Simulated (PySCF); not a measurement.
Run report: C4H6F3 (charge +1), spin–spin coupling calculation

C4H6F3, charge +1, SMILES C[C+](CF)C(F)F, computed with PBE0/aug-pcSseg-1 indirect spin-spin coupling, non-relativistic, gas phase (PySCF 2.14.0).

The geometry comes from this level: GFN2-xTB. Figures and captions count atoms from 1; the log counts them from 0 in places.

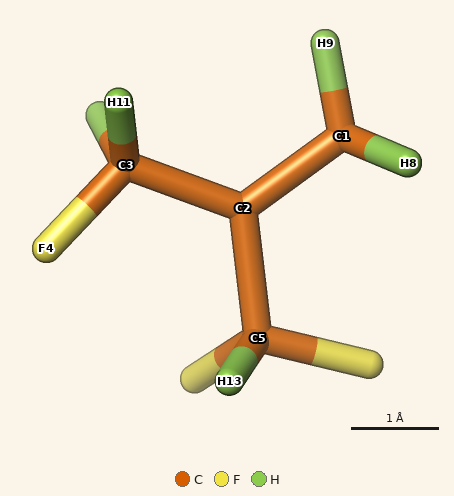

Figure 1. The structure (stick view, seen at a tilt; atoms are numbered from 1 in the order of the input). Bond lengths as drawn: C–C 1.43 to 1.51 Å, C–F 1.34 Å and C–H 1.09 to 1.11 Å.

Summary

- outcome: converged
- total energy: −454.714550 hartree
- HOMO: −15.46 eV
- LUMO: −10.02 eV
- hardware: 1 CPU thread, shared host
- wall time: 1.8 min
- peak memory: 0.97 GiB

Notes

Settings noted for this run: PBE0/aug-pcSseg-1.

Input file
```
{"job": {"kind": "j", "xc": "PBE0", "basis": "aug-pcSseg-1"}, "charge": 1, "multiplicity": 1}
C      1.274762    -0.682398     0.309352
C      0.078642     0.036231     0.016931
C      0.053156     1.419884    -0.420032
F     -1.181591     1.948003    -0.494071
C     -1.251996    -0.671824     0.148208
F     -1.923855    -0.630262    -1.008737
F     -1.073830    -1.954918     0.487860
H      1.223431    -1.122453     1.320589
H      2.194766    -0.116293     0.183684
H      1.289709    -1.621156    -0.275958
H      0.673748     2.078772     0.217419
H      0.512709     1.494627    -1.431253
H     -1.874039    -0.177728     0.928282
```

The first line tells a small driver script what to run in PySCF; the rest is the geometry in Å.

Run as:
```bash
OMP_NUM_THREADS=1 python <driver script> task.json out
```

Output
```
coarse grid: 11328 points
cycle   1  E = -454.5130207759  dE =  1.323e+00  |g| = 8.665e-01  |ddm| = 6.592e+00
cycle   2  E = -454.2432337675  dE =  2.698e-01  |g| = 1.540e+00  |ddm| = 2.805e+00
cycle   3  E = -454.6524590114  dE = -4.092e-01  |g| = 1.119e-01  |ddm| = 1.800e+00
cycle   4  E = -454.6541846728  dE = -1.726e-03  |g| = 6.226e-02  |ddm| = 2.435e-01
cycle   5  E = -454.6549375819  dE = -7.529e-04  |g| = 1.374e-02  |ddm| = 9.544e-02
cycle   6  E = -454.6549632011  dE = -2.562e-05  |g| = 3.949e-03  |ddm| = 1.776e-02
cycle   7  E = -454.6549660029  dE = -2.802e-06  |g| = 7.065e-04  |ddm| = 5.186e-03
final grid: 111880 points
cycle   8  E = -454.7145399632  dE = -4.992e-05  |g| = 6.669e-03  |ddm| = 1.447e-01
cycle   9  E = -454.7145350905  dE =  4.873e-06  |g| = 8.774e-03  |ddm| = 2.072e-02
cycle  10  E = -454.7145498319  dE = -1.474e-05  |g| = 1.279e-03  |ddm| = 1.083e-02
cycle  11  E = -454.7145501032  dE = -2.713e-07  |g| = 1.864e-04  |ddm| = 1.600e-03
cycle  12  E = -454.7145501086  dE = -5.418e-09  |g| = 6.610e-05  |ddm| = 2.805e-04
cycle  13  E = -454.7145501094  dE = -7.785e-10  |g| = 1.872e-05  |ddm| = 9.554e-05
```

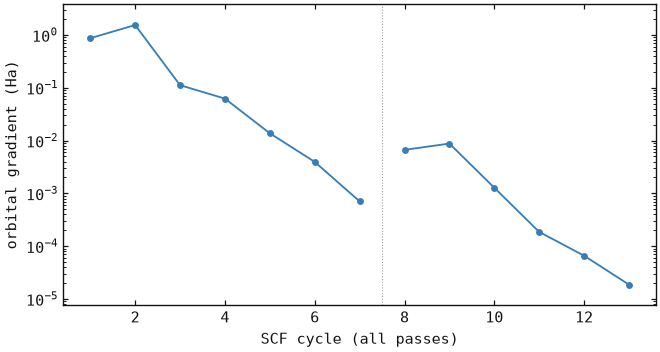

Figure 2. Convergence of the self-consistent field: orbital gradient against the SCF cycle. The dotted line marks the change from a coarse to the final integration grid. The first 7 cycles use a coarse grid, the final grid takes over at cycle 8, and the field converges after 13 cycles in all.

```
converged SCF energy = -454.7145501094

Indirect spin-spin couplings (Hz)
  i      j    bonds     total        FC       PSO       DSO        SD
  0 C    1 C    1     55.898    62.956    -7.289     0.231         -
  0 C    2 C    2      1.973     2.386    -0.421     0.007         -
  0 C    3 F    3     -2.304     2.302    -4.553    -0.326     0.273
  0 C    4 C    2     -1.139    -0.970    -0.205     0.037         -
  0 C    5 F    3     -2.777     0.675    -2.373    -0.248    -0.830
  0 C    6 F    3      5.532     6.139    -0.770     0.111     0.052
  0 C    7 H    1    144.112   142.233     1.110     0.770         -
  0 C    8 H    1    155.588   154.129     0.776     0.683         -
  0 C    9 H    1    141.835   139.965     1.088     0.782         -
  0 C   10 H    3     -1.618    -1.479    -0.138    -0.002         -
  0 C   11 H    3     -2.973    -2.859    -0.068    -0.046         -
  0 C   12 H    3     -0.227    -0.181     0.251    -0.297         -
  1 C    2 C    1     58.464    64.610    -6.443     0.297         -
  1 C    3 F    2     -8.156    20.908   -27.730     0.018    -1.352
  1 C    4 C    1     61.061    63.383    -2.691     0.370         -
  1 C    5 F    2    -11.270    21.192   -30.274     0.122    -2.310
  1 C    6 F    2     22.538    23.834    -1.784     0.077     0.411
  1 C    7 H    2      5.211     5.885    -0.634    -0.040         -
  1 C    8 H    2     -5.118    -3.459    -1.487    -0.172         -
  1 C    9 H    2      4.452     5.190    -0.729    -0.009         -
  1 C   10 H    2      8.966     9.494    -0.487    -0.041         -
  1 C   11 H    2     12.669    12.869    -0.242     0.043         -
  1 C   12 H    2      8.962     8.893    -0.056     0.125         -
  2 C    3 F    1   -195.158  -222.044    10.925     0.833    15.127
  2 C    4 C    2     -0.479    -0.387    -0.163     0.071         -
  2 C    5 F    3     -1.140    -0.877    -0.321     0.035     0.023
  2 C    6 F    3      1.648     1.663    -0.066    -0.296     0.346
  2 C    7 H    3      0.687     0.776     0.169    -0.258         -
  2 C    8 H    3      5.295     5.363    -0.246     0.178         -
  2 C    9 H    3      0.147     0.219     0.179    -0.251         -
  2 C   10 H    1    167.274   166.326    -0.164     1.112         -
  2 C   11 H    1    159.443   158.428    -0.122     1.137         -
  2 C   12 H    3     -1.170    -1.054    -0.138     0.022         -
  3 F    4 C    3      4.040     4.793    -1.087     0.284     0.050
  3 F    5 F    4     17.976    20.675    -3.021     0.609    -0.286
  3 F    6 F    4     -6.974    -2.321    -3.696    -1.134     0.176
  3 F    7 H    4      3.315     4.116     0.498    -1.157    -0.142
  3 F    8 H    4     -3.022    -0.492    -1.301    -1.139    -0.090
  3 F    9 H    4      3.279     3.874     0.590    -1.277     0.092
  3 F   10 H    2     32.878    27.499    10.002    -1.161    -3.462
  3 F   11 H    2     27.264    21.381    10.442    -1.039    -3.519
  3 F   12 H    4      0.397     0.501    -1.046     1.036    -0.095
  4 C    5 F    1   -244.902  -244.070   -13.224     1.172    11.220
  4 C    6 F    1   -239.518  -231.130   -19.619     1.139    10.093
  4 C    7 H    3      2.247     2.284    -0.173     0.136         -
  4 C    8 H    3      7.884     7.942     0.278    -0.336         -
  4 C    9 H    3     -2.025    -1.969    -0.179     0.123         -
  4 C   10 H    3     -2.168    -2.123     0.168    -0.213         -
  4 C   11 H    3      1.057     1.081     0.127    -0.151         -
  4 C   12 H    1    190.792   190.058    -0.841     1.576         -
  5 F    6 F    2    374.385   131.411   141.565    -0.541   101.949
  5 F    7 H    4      0.756     2.400     0.107    -1.386    -0.365
  5 F    8 H    4      1.599     1.921     0.816    -1.297     0.159
  5 F   10 H    4     -2.371    -2.039     1.341    -1.560    -0.112
  5 F   11 H    4      7.636     8.142    -0.033    -0.079    -0.395
  5 F   12 H    2     38.136    41.172     1.904    -0.670    -4.270
  6 F    7 H    4      0.998     1.085    -0.778     0.935    -0.245
  6 F    8 H    4      5.187     5.229     1.403    -1.390    -0.054
  6 F    9 H    4      2.685     3.037    -1.494     1.128     0.014
  6 F   10 H    4      1.244     1.587     0.790    -1.296     0.163
  6 F   11 H    4      0.987     1.474     0.885    -1.232    -0.140
  6 F   12 H    2     37.378    41.363     0.149    -0.804    -3.329
  7 H    8 H    2    -12.846   -12.690     2.449    -2.606         -
  7 H    9 H    2    -28.944   -28.979     1.303    -1.268         -
  7 H   10 H    4     14.458    14.547     0.460    -0.549         -
  7 H   11 H    4     15.582    15.800     1.410    -1.627         -
  7 H   12 H    4      2.718     2.777     0.205    -0.263         -
  8 H    9 H    2    -10.030    -9.866     2.470    -2.634         -
  8 H   11 H    4     -0.512    -0.583    -0.493     0.565         -
  8 H   12 H    4     -0.505    -0.280     1.354    -1.579         -
  9 H   10 H    4     12.428    12.626     1.314    -1.512         -
  9 H   11 H    4     22.135    22.209     0.331    -0.405         -
  9 H   12 H    4      7.561     7.810     1.506    -1.755         -
 10 H   11 H    2    -38.623   -38.524     1.450    -1.549         -
 10 H   12 H    4      9.225     9.325     0.528    -0.628         -
 11 H   12 H    4      2.290     2.541     1.482    -1.733         -
```

Hardware: one thread of Intel Xeon at 2.5 GHz. The machine was shared with other jobs.
